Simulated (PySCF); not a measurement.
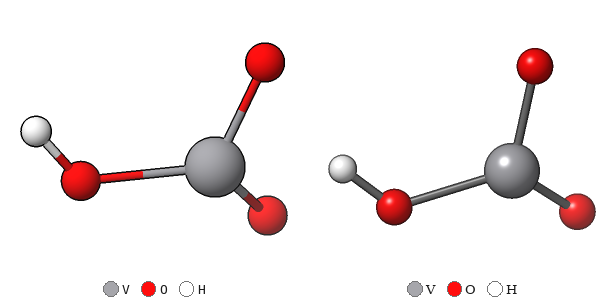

Both panels show the same species.

Charge 0, singlet. Computed geometry: B3LYP/def2-SVP optimisation.

Give the formula.

Answer. HO3V, 5 atoms: 1 hydrogen, 3 oxygen and 1 vanadium.

How many atoms are distinct by symmetry?

Answer. 5: 1 V, 1 O, 1 O, 1 O, 1 H.

Give the symmetry (Schoenflies symbol).

Answer. C1.

Count the bonded pairs by element.

Answer. 3 O–V, 1 O–H. Sticks follow a distance rule.

The search tried a few shapes and spins; others may lie lower.

Time and hardware: the calculation behind this (5 atoms in its input) needed 39 s of wall time on 4 threads (processor not recorded).
